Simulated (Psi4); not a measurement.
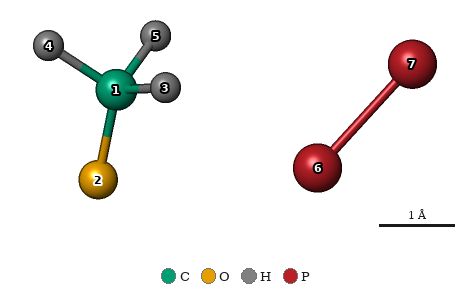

Fig. 1: The structure as given in the input (ball-and-stick view, seen at a tilt; atoms are numbered from 1 in the order of the input). Bond lengths as drawn: C–H 1.14 Å, C–O 1.33 Å and P–P 1.89 Å.

## Run report: CH$_{3}$OP$_{2}$ (charge −1), interaction calculation (part 1 of 2)

System: CH$_{3}$OP$_{2}$, charge −1, SMILES C[O-].P#P.
Method: wB97X-D/cc-pVDZ, RKS (Psi4 1.11).

Input file (input.dat)
```
memory 1600 mb

molecule mol {
  -1 1
  C      0.023600    -0.019000    -0.005780
  O      1.039000    -0.838200    -0.254880
  H     -1.013900    -0.475800    -0.097980
  H     -0.049300     0.896000    -0.677180
  H      0.000600     0.437000     1.035820
  --
  0 1
  P     -1.536800    -2.431280     1.017310
  P     -2.831270    -1.917800     2.300140
  units angstrom
  symmetry c1
  no_reorient
  no_com
}


energy("wb97x-d/cc-pVDZ", bsse_type=['cp', 'nocp'])
```

Run on 1 thread of Intel Xeon @ 2.60GHz (Ice Lake), 24 GiB of memory available, shared host.

Launched with:
```bash
psi4 -n 1 input.dat output.dat
```

What the program printed
```
Psi4 1.11 release

  //>>>>>>>>>>>>>>>>>>>>>>>>>>>>>>>>>>>//
  //   ManyBody Setup: N-Body Levels 2 //
  //<<<<<<<<<<<<<<<<<<<<<<<<<<<<<<<<<<<//

    Model chemistry "(auto)" (§A):          5
        Number of 1-body computations:      4 (nocp: 2, cp: 2, vmfc_compute: 0)
        Number of 2-body computations:      1 (nocp: 1, cp: 1, vmfc_compute: 0)

    -----------------------------------------------------------------------
                               Psi4 1.11 release

    h
    h
    h

    -----------------------------------------------------------------------

    Memory:     1.5 GiB
    Threads:    1
                ecpint, einsums, f̶o̶r̶t̶e̶, gauxc, gcp, g̶d̶m̶a̶, geometric, g̶p̶u̶_̶d̶f̶c̶c̶,
                i̶n̶t̶e̶g̶r̶a̶t̶o̶r̶x̶x̶, i̶p̶i̶, libefp, m̶d̶i̶, m̶p̶2̶d̶, m̶r̶c̶c̶, ooo,
                o̶p̶e̶n̶f̶e̶r̶m̶i̶o̶n̶p̶s̶i̶4̶, pcmsolver, p̶s̶i̶4̶f̶o̶c̶k̶c̶i̶, p̶s̶i̶x̶a̶s̶,
                p̶y̶e̶i̶n̶s̶u̶m̶s̶, r̶e̶s̶p̶, s̶i̶m̶i̶n̶t̶, s̶n̶s̶m̶p̶2̶,
                v̶2̶r̶d̶m̶_̶c̶a̶s̶s̶c̶f̶

   => Loading Basis Set <=

    Name: CC-PVDZ
    Role: ORBITAL
    Keyword: BASIS

   => WB97X-D: Empirical Dispersion <=

    Chai and Head-Gordon Dispersion Correction

        s6 =       1.000000

         ---------------------------------------------------------
                                   SCF
                              RKS Reference
                        1 Threads,   1525 MiB Core
         ---------------------------------------------------------

  ==> Geometry <==

    Molecular point group: c1
    Full point group: C1

    Geometry (in Bohr), charge = -1, multiplicity = 1:

       Center              X                  Y                   Z               Mass
    ------------   -----------------  -----------------  -----------------  -----------------
         C            0.044597536561    -0.035904796384    -0.010922617005    12.000000000000
         O            1.963425444351    -1.583968438359    -0.481653394857    15.994914619570
         H           -1.915993318602    -0.899131690493    -0.185155365772     1.007825032230
         H           -0.093163497985     1.693194608410    -1.279684737638     1.007825032230
         H            0.001133835675     0.825810316825     1.957416115272     1.007825032230

  Running in c1 symmetry.

  Rotational constants: A =      5.31389  B =      0.53028  C =      0.53028 [cm^-1]
  Rotational constants: A = 159306.43357  B =  15897.36400  C =  15897.25388 [MHz]
  Nuclear repulsion =   34.468965140594541

  Charge       = -1
  Multiplicity = 1
  Electrons    = 18
  Nalpha       = 9
  Nbeta        = 9

  ==> Algorithm <==

  SCF Algorithm Type is DF.
  DIIS enabled.
  MOM disabled.
  Fractional occupation disabled.
  Guess Type is SAD.
  Energy threshold   = 1.00e-06
  Density threshold  = 1.00e-06
  Integral threshold = 1.00e-12

  ==> Primary Basis <==

  Basis Set: CC-PVDZ
    Blend: CC-PVDZ
    Number of shells: 21
    Number of basis functions: 43
    Number of Cartesian functions: 45
    Spherical Harmonics?: true
    Max angular momentum: 2

  ==> DFT Potential <==

   => LibXC <=

    Version 7.1.2

   => Composite Functional: WB97X-D <=

    wB97X-D Hyb-GGA Exchange-Correlation Functional

    Deriv               =              1
    GGA                 =           TRUE
    Meta                =          FALSE

    Exchange Hybrid     =           TRUE
    MP2 Hybrid          =          FALSE

   => Exchange-Correlation Functionals <=

    1.0000   wB97X-D range-separated functional

   => Exact (HF) Exchange <=

    0.7780            HF,LR [omega = 0.2000]
    0.2220               HF

   => LibXC Density Thresholds  <==

    XC_HYB_GGA_XC_WB97X_D:  1.00E-14

   => Molecular Quadrature <=

    Radial Scheme          =       TREUTLER
    Pruning Scheme         =           NONE
    Nuclear Scheme         =       TREUTLER

    Blocking Scheme        =         OCTREE
    BS radius alpha        =              1
    Pruning alpha          =              1
    Radial Points          =             75
    Spherical Points       =            302
    Total Points           =         109004
    Total Blocks           =            878
    Max Points             =            256
    Max Functions          =             43
    Weights Tolerance      =       1.00E-15

   => Loading Basis Set <=

    Name: (CC-PVDZ AUX)
    Role: JKFIT
    Keyword: DF_BASIS_SCF

  ==> Integral Setup <==

  DFHelper Memory: AOs need 0.009 GiB; user supplied 0.985 GiB.
  SCF_SUBTYPE=INCORE selected. In-core MEM_DF algorithm will be used.
  Using in-core AOs.

  ==> MemDFJK: Density-Fitted J/K Matrices <==

    J tasked:                   Yes
    K tasked:                   Yes
    wK tasked:                  Yes
    Omega:                2.000E-01
    Memory [MiB]:              1008
    Algorithm:                 Core
    Schwarz Cutoff:           1E-12
    Mask sparsity (%):       0.0000
    Fitting Condition:        1E-10

   => Auxiliary Basis Set <=

  Basis Set: (CC-PVDZ AUX)
    Blend: CC-PVDZ-JKFIT
    Number of shells: 75
    Number of basis functions: 209
    Number of Cartesian functions: 237
    Spherical Harmonics?: true
    Max angular momentum: 3

  Cached 100.0% of DFT collocation blocks in 0.133 [GiB].

  Minimum eigenvalue in the overlap matrix is 1.7732694359E-02.
  Reciprocal condition number of the overlap matrix is 3.8808944650E-03.
    Using symmetric orthogonalization.

  ==> Pre-Iterations <==

  SCF Guess: Superposition of Atomic Densities via on-the-fly atomic UHF (no occupation information).

   -------------------------
    Irrep   Nso     Nmo
   -------------------------
     A         43      43
   -------------------------
    Total      43      43
   -------------------------

  ==> Iterations <==

                           Total Energy        Delta E     RMS |[F,P]|

   @DF-RKS iter SAD:  -114.40844158587802   -1.14408e+02   0.00000e+00
   @DF-RKS iter   1:  -114.77432692573677   -3.65885e-01   1.73071e-02 ADIIS/DIIS
   @DF-RKS iter   2:  -114.64945090987761    1.24876e-01   2.26442e-02 ADIIS/DIIS
   @DF-RKS iter   3:  -115.03199085629061   -3.82540e-01   2.61134e-03 ADIIS/DIIS
   @DF-RKS iter   4:  -115.03697818775160   -4.98733e-03   8.46240e-04 ADIIS/DIIS
   @DF-RKS iter   5:  -115.03766172065895   -6.83533e-04   1.18969e-04 ADIIS/DIIS
   @DF-RKS iter   6:  -115.03767927487399   -1.75542e-05   2.06609e-05 DIIS
   @DF-RKS iter   7:  -115.03768002597971   -7.51106e-07   2.51345e-06 DIIS
   @DF-RKS iter   8:  -115.03768004588028   -1.99006e-08   6.59314e-07 DIIS
  Energy and wave function converged.

  ==> Post-Iterations <==

   Electrons on quadrature grid:
      Ntotal   =   18.0000011547 ; deviation = 1.155e-06

    Orbital Energies [Eh]
    ---------------------

    Doubly Occupied:

       1A    -18.866086     2A    -10.078906     3A     -0.737158
       4A     -0.460577     5A     -0.237335     6A     -0.237313
       7A     -0.160819     8A      0.006131     9A      0.006133

    Virtual:

      10A      0.358136    11A      0.435635    12A      0.435657
      13A      0.541267    14A      0.794114    15A      0.794140
      16A      0.918088    17A      0.941737    18A      0.941768
      19A      0.981146    20A      1.249822    21A      1.279172
      22A      1.279213    23A      1.359319    24A      1.477532
      25A      1.477544    26A      1.761997    27A      1.924866
      28A      1.924908    29A      1.973590    30A      1.973654
      31A      1.981319    32A      2.121522    33A      2.320802
      34A      2.320838    35A      2.513065    36A      2.687597
      37A      2.687674    38A      2.698843    39A      3.157791
      40A      3.157792    41A      3.533786    42A      3.533815
      43A      3.719664

    Final Occupation by Irrep:
              A
    DOCC [     9 ]
    NA   [     9 ]
    NB   [     9 ]

  @DF-RKS Final Energy:  -115.03768004588028

   => Energetics <=

    Nuclear Repulsion Energy =             34.4689651405945412
    One-Electron Energy =                -230.3201470915024061
    Two-Electron Energy =                  91.3896458349209269
    DFT Exchange-Correlation Energy =     -10.5757704698069741
    Empirical Dispersion Energy =          -0.0003734600863783
    VV10 Nonlocal Energy =                  0.0000000000000000
    Total Energy =                       -115.0376800458802791

Computation Completed

Properties will be evaluated at   0.000000,   0.000000,   0.000000 [a0]

Properties computed using the SCF density matrix

 Multipole Moments:

 ------------------------------------------------------------------------------------
     Multipole            Electronic (a.u.)      Nuclear  (a.u.)        Total (a.u.)
 ------------------------------------------------------------------------------------

 L = 1.  Multiply by 2.5417464519 to convert [e a0] to [Debye]
 Dipole X            :        -15.2149308           13.9669658           -1.2479650
 Dipole Y            :         12.2741145          -11.2673031            1.0068115
 Dipole Z            :          3.7323530           -3.4261868            0.3061661
 Magnitude           :                                                    1.6324288

 ------------------------------------------------------------------------------------

	total time  =          3 seconds =       0.05 minutes

    Psi4 run time: 0:00:02.56

    -----------------------------------------------------------------------
                               Psi4 1.11 release

    h
    h
    h

    -----------------------------------------------------------------------

    Memory:     1.5 GiB
    Threads:    1
                ecpint, einsums, f̶o̶r̶t̶e̶, gauxc, gcp, g̶d̶m̶a̶, geometric, g̶p̶u̶_̶d̶f̶c̶c̶,
                i̶n̶t̶e̶g̶r̶a̶t̶o̶r̶x̶x̶, i̶p̶i̶, libefp, m̶d̶i̶, m̶p̶2̶d̶, m̶r̶c̶c̶, ooo,
                o̶p̶e̶n̶f̶e̶r̶m̶i̶o̶n̶p̶s̶i̶4̶, pcmsolver, p̶s̶i̶4̶f̶o̶c̶k̶c̶i̶, p̶s̶i̶x̶a̶s̶,
                p̶y̶e̶i̶n̶s̶u̶m̶s̶, r̶e̶s̶p̶, s̶i̶m̶i̶n̶t̶, s̶n̶s̶m̶p̶2̶,
                v̶2̶r̶d̶m̶_̶c̶a̶s̶s̶c̶f̶

  ==> Geometry <==

    Molecular point group: c1
    Full point group: C1

    Geometry (in Bohr), charge = 0, multiplicity = 1:

       Center              X                  Y                   Z               Mass
    ------------   -----------------  -----------------  -----------------  -----------------
         P           -2.904131109604    -4.594453334303     1.922437284689    30.973761998420
         P           -5.350324887225    -3.624116763403     4.346634650211    30.973761998420

  Running in c1 symmetry.

  Rotational constants: A =      0.46871  B =      0.02166  C =      0.02070 [cm^-1]
  Rotational constants: A =  14051.42894  B =    649.24455  C =    620.57114 [MHz]
  Nuclear repulsion =   62.884130987486337

  Charge       = 0
  Multiplicity = 1
  Electrons    = 30
  Nalpha       = 15
  Nbeta        = 15

  ==> Primary Basis <==

  Basis Set: CC-PVDZ
    Blend: CC-PVDZ
    Number of shells: 16
    Number of basis functions: 36
    Number of Cartesian functions: 38
    Spherical Harmonics?: true
    Max angular momentum: 2

   => Molecular Quadrature <=

    Radial Scheme          =       TREUTLER
    Pruning Scheme         =           NONE
    Nuclear Scheme         =       TREUTLER

    Blocking Scheme        =         OCTREE
    BS radius alpha        =              1
    Pruning alpha          =              1
    Radial Points          =             75
    Spherical Points       =            302
    Total Points           =          40800
    Total Blocks           =            376
    Max Points             =            254
    Max Functions          =             36
    Weights Tolerance      =       1.00E-15

  ==> Integral Setup <==

  DFHelper Memory: AOs need 0.007 GiB; user supplied 1.075 GiB.
  SCF_SUBTYPE=INCORE selected. In-core MEM_DF algorithm will be used.
  Using in-core AOs.

  ==> MemDFJK: Density-Fitted J/K Matrices <==

    J tasked:                   Yes
    K tasked:                   Yes
    wK tasked:                  Yes
    Omega:                2.000E-01
    Memory [MiB]:              1101
    Algorithm:                 Core
    Schwarz Cutoff:           1E-12
    Mask sparsity (%):       0.0000
    Fitting Condition:        1E-10

   => Auxiliary Basis Set <=

  Basis Set: (CC-PVDZ AUX)
    Blend: CC-PVDZ-JKFIT
    Number of shells: 72
    Number of basis functions: 224
    Number of Cartesian functions: 260
    Spherical Harmonics?: true
    Max angular momentum: 3

  Cached 100.0% of DFT collocation blocks in 0.042 [GiB].

  Minimum eigenvalue in the overlap matrix is 1.1463326310E-02.
  Reciprocal condition number of the overlap matrix is 3.7940099798E-03.
    Using symmetric orthogonalization.

  ==> Pre-Iterations <==

  SCF Guess: Superposition of Atomic Densities via on-the-fly atomic UHF (no occupation information).

   -------------------------
    Irrep   Nso     Nmo
   -------------------------
     A         36      36
   -------------------------
    Total      36      36
   -------------------------

  ==> Iterations <==

                           Total Energy        Delta E     RMS |[F,P]|

   @DF-RKS iter SAD:  -682.18191974217552   -6.82182e+02   0.00000e+00
   @DF-RKS iter   1:  -682.66588310495979   -4.83963e-01   3.56065e-03 ADIIS/DIIS
   @DF-RKS iter   2:  -682.67480448162576   -8.92138e-03   1.18018e-03 ADIIS/DIIS
   @DF-RKS iter   3:  -682.67597120002642   -1.16672e-03   1.42488e-04 ADIIS/DIIS
   @DF-RKS iter   4:  -682.67599108643606   -1.98864e-05   1.95421e-05 DIIS
   @DF-RKS iter   5:  -682.67599186034226   -7.73906e-07   2.54232e-06 DIIS
   @DF-RKS iter   6:  -682.67599187588189   -1.55396e-08   3.13808e-07 DIIS
  Energy and wave function converged.

  ==> Post-Iterations <==

   Electrons on quadrature grid:
      Ntotal   =   29.9999983269 ; deviation = -1.673e-06

    Final Occupation by Irrep:
              A
    DOCC [    15 ]
    NA   [    15 ]
    NB   [    15 ]

  @DF-RKS Final Energy:  -682.67599187588189

   => Energetics <=

    Nuclear Repulsion Energy =             62.8841309874863370
    One-Electron Energy =               -1069.0098810007625616
    Two-Electron Energy =                 357.2827854654112798
    DFT Exchange-Correlation Energy =     -33.8330180534542535
    Empirical Dispersion Energy =          -0.0000092745626485
    VV10 Nonlocal Energy =                  0.0000000000000000
    Total Energy =                       -682.6759918758818912

Computation Completed

Properties will be evaluated at   0.000000,   0.000000,   0.000000 [a0]

Properties computed using the SCF density matrix

 Multipole Moments:

 ------------------------------------------------------------------------------------
     Multipole            Electronic (a.u.)      Nuclear  (a.u.)        Total (a.u.)
 ------------------------------------------------------------------------------------

 L = 1.  Multiply by 2.5417464519 to convert [e a0] to [Debye]
 Dipole X            :        123.8168400         -123.8168400            0.0000000
 Dipole Y            :        123.2785515         -123.2785515           -0.0000000
 Dipole Z            :        -94.0360790           94.0360790           -0.0000000
 Magnitude           :                                                    0.0000000

 ------------------------------------------------------------------------------------

	total time  =          1 seconds =       0.02 minutes

    Psi4 run time: 0:00:01.11
```

Run time: the Psi4 run behind this (7 atoms in its input) took 23 s on one thread of Intel Xeon at 2.6 GHz (Ice Lake). The machine was shared with other jobs.
